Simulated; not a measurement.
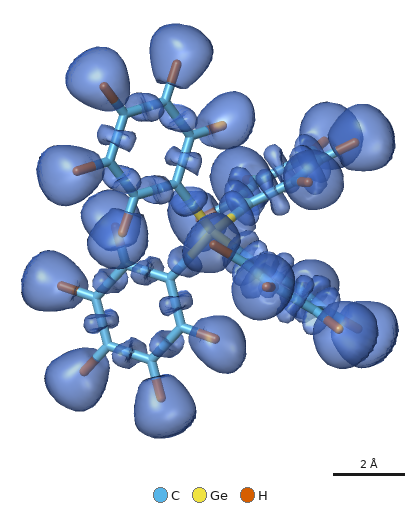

C24H20Ge. Isosurface of the electron localisation function at 0.8 (blue), seen at a tilt. Only the valence region is drawn (cores and ρ < 0.01 e/Å³ removed).

Geometry: PBE-D4/def2-SVP; not at a stationary point (largest force 0.6 eV/Å).

The calculation used RKS PBE0-D4/def2-TZVP.

Input file:

```
crystal:
  periodic: [false, false, false]
  atoms:
    - {symbol: C, position_ang: [-1.585733, -3.615391, 2.712786]}
    - {symbol: C, position_ang: [-2.499238, -2.751123, 2.088417]}
    - {symbol: C, position_ang: [-2.033161, -1.702359, 1.278866]}
    - {symbol: C, position_ang: [-0.649404, -1.502146, 1.084569]}
    - {symbol: Ge, position_ang: [-0.000352, -0.000088, 0.000434]}
    - {symbol: C, position_ang: [0.047193, 1.631841, 1.090038]}
    - {symbol: C, position_ang: [0.881002, 2.712217, 0.729280]}
    - {symbol: C, position_ang: [0.886177, 3.896920, 1.483597]}
    - {symbol: C, position_ang: [0.057801, 4.015122, 2.611022]}
    - {symbol: C, position_ang: [-0.772721, 2.945695, 2.982960]}
    - {symbol: C, position_ang: [-0.775893, 1.762175, 2.227873]}
    - {symbol: C, position_ang: [-1.210259, 0.255070, -1.524057]}
    - {symbol: C, position_ang: [-1.783057, -0.855989, -2.179843]}
    - {symbol: C, position_ang: [-2.615283, -0.678467, -3.297160]}
    - {symbol: C, position_ang: [-2.887108, 0.614626, -3.771809]}
    - {symbol: C, position_ang: [-2.326808, 1.728252, -3.125506]}
    - {symbol: C, position_ang: [-1.495782, 1.548536, -2.008354]}
    - {symbol: C, position_ang: [1.811318, -0.385392, -0.649510]}
    - {symbol: C, position_ang: [2.934282, -0.153666, 0.173814]}
    - {symbol: C, position_ang: [4.228251, -0.466853, -0.273518]}
    - {symbol: C, position_ang: [4.415658, -1.013743, -1.553004]}
    - {symbol: C, position_ang: [3.306953, -1.245440, -2.383013]}
    - {symbol: C, position_ang: [2.014452, -0.931188, -1.934027]}
    - {symbol: C, position_ang: [0.256908, -2.380429, 1.714134]}
    - {symbol: C, position_ang: [-0.206778, -3.429169, 2.524100]}
    - {symbol: H, position_ang: [-1.950001, -4.439156, 3.346160]}
    - {symbol: H, position_ang: [-3.581651, -2.897322, 2.229486]}
    - {symbol: H, position_ang: [-2.759544, -1.037283, 0.783598]}
    - {symbol: H, position_ang: [1.543967, 2.626015, -0.147232]}
    - {symbol: H, position_ang: [1.542711, 4.731567, 1.191666]}
    - {symbol: H, position_ang: [0.062870, 4.942532, 3.204597]}
    - {symbol: H, position_ang: [-1.419994, 3.033093, 3.869658]}
    - {symbol: H, position_ang: [-1.424620, 0.925161, 2.533420]}
    - {symbol: H, position_ang: [-1.585580, -1.875043, -1.808679]}
    - {symbol: H, position_ang: [-3.057217, -1.554033, -3.798124]}
    - {symbol: H, position_ang: [-3.540817, 0.755161, -4.646656]}
    - {symbol: H, position_ang: [-2.542079, 2.744202, -3.492033]}
    - {symbol: H, position_ang: [-1.067830, 2.429535, -1.502855]}
    - {symbol: H, position_ang: [2.799883, 0.286680, 1.175439]}
    - {symbol: H, position_ang: [5.095773, -0.278590, 0.378290]}
    - {symbol: H, position_ang: [5.429866, -1.257623, -1.905634]}
    - {symbol: H, position_ang: [3.450802, -1.669558, -3.389136]}
    - {symbol: H, position_ang: [1.151752, -1.107547, -2.596949]}
    - {symbol: H, position_ang: [1.340920, -2.248532, 1.564592]}
    - {symbol: H, position_ang: [0.512400, -4.108274, 3.008296]}
basis:
  gaussian: {orbitals: def2-TZVP, fitting: {mean_field: def2-universal-jkfit}, initial_orbitals: start.molden}
hamiltonian: {xc: pbe0, dispersion: d4}
scf: {omitted_lower_state_checks: [starts]}
output: {forces: true, orbitals: {seedname: orbitals}}
```

Launched as:

```sh
dft run in.yaml --threads 2 --pin off --events-out ev --progress --plain --max-ram 22528MiB --backend cuda --devices 0, --max-vram 18GiB
```

> Where are the electrons localised?

The ELF exceeds this value in 24 regions between bonded C–C atoms (shared pairs), 20 regions around hydrogen nuclei and four lobes of the valence shell of C pointing towards Ge (polar bonds).

Values along some short contacts:
C–C (1.40 Å): the ELF peaks at about 0.95 between the atoms, as expected for localised, covalent bonding. C–Ge (1.96 Å): the ELF peaks at about 0.95 in the valence shell of C, 0.7 Å from its nucleus, and is about 0.70 at the midpoint.

Time and hardware: the PBE0-D4/def2-TZVP single point behind this (45 atoms in its input) needed 6.5 s on one NVIDIA H100 GPU, with 2 threads of AMD EPYC 7R13. The host and GPU were shared with other jobs. The program was a development build.
